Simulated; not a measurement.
This input was run:

```
crystal:
  lattice:
    - [3.915448, 0.032413, 0.058027]
    - [0.032413, 4.059426, 0.021599]
    - [0.125518, 0.046721, 9.18479]
  atoms:
    - { symbol: Cu, position: [0.269456, 0.694288, 0.504672] }
    - { symbol: Cu, position: [0.776195, 0.229392, 0.496741] }
    - { symbol: La, position: [0.27593, 0.175732, 0.135958] }
    - { symbol: La, position: [0.728922, 0.774117, 0.855645] }
    - { symbol: Se, position: [0.29643, 0.279788, 0.649665] }
    - { symbol: Se, position: [0.750023, 0.719584, 0.312937] }
    - { symbol: O, position: [0.209411, 0.783282, 0.971753] }
    - { symbol: O, position: [0.748352, 0.316162, 0.9991] }
kpoints:
  mp_grid: { grid: [5, 5, 2], shift: [0.5, 0.0, 0.0] }
magnetization:
  spin_polarized: true
scf:
  occupations: { method: fermi_dirac }
  lower_state_search: "off"
  max_iter: 200
hamiltonian:
  pseudopotentials: { kind: paw }
  xc: r2scan
basis:
  ecutwfc: 500
  fft_grid_basis: typed
output:
  forces: true
  stress: true
  eigenvalues: true
  bader: true
  populations: true
  elf: true
  write_potential: true
  volumetric_format: npy
  dos:
    e_range: [-12, 8]
    de: 0.05
    projected: { site_lists: { Cu: [Cu], La: [La], O: [O], Se: [Se] } }
checkpoint:
  read: saved_state
```

What will the density of states look like?

There is a gap; over the k points computed it is 2.17 eV. By projected weight, the top eV of the valence band is Cu 3d (55 %) and Se 4p (35 %); the bottom eV of the conduction band is La 5d (40 %), La 4f (30 %) and Cu 4s (10 %). Over the range shown, the centre of the Cu 3d weight lies 2.0 eV below the valence-band top, and the shell is essentially full.

The atoms aren't at rest in this cell (largest force 2.6 eV/Å), so the relaxed material can differ. The run started without moments.

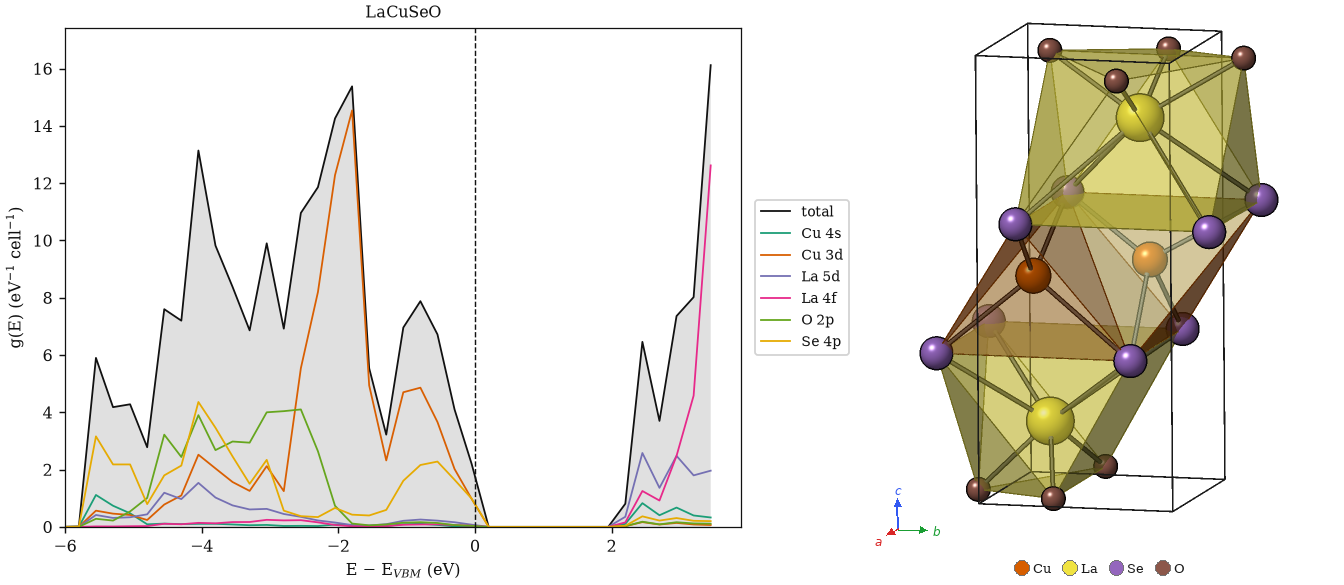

Density of states, beside the structure. Energies are counted from the top of the valence band. The partial curves are projected on Löwdin-orthogonalised atomic shells.

Time and hardware: the calculation behind this (8 atoms in its input) needed 2.5 min on one thread (processor not recorded). The program was a development build.
